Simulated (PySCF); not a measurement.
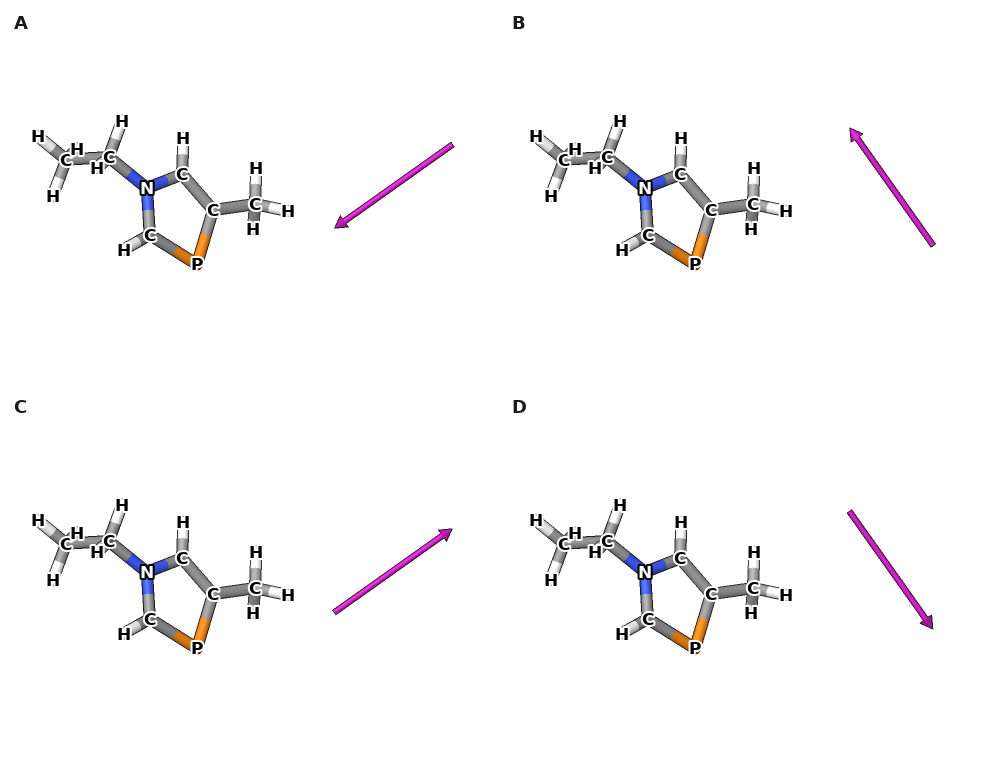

The same molecule four times, each with an arrow. The geometry was computed by an optimisation with GFN2-xTB. No frequency run is at hand to confirm it as a minimum. Level of theory: ωB97X-D/def2-SVPD, gas phase (PySCF 2.14.0).

Question: Which arrow points along the dipole moment, from the negative to the positive end?

Answer: B. The dipole moment is 3.80 D.

The geometry is semi-empirical. Around P such bond lengths and angles can be off by a tenth of an ångström or more and by several degrees, and values that hang on the shape move with them.

Run time: the TDDFT wB97X-D/def2-SVPD run behind this (18 atoms in its input) took 49 s of wall time on one thread of Intel Xeon Platinum 8559C, with a peak memory of 1.1 GiB. The host was shared with other jobs.
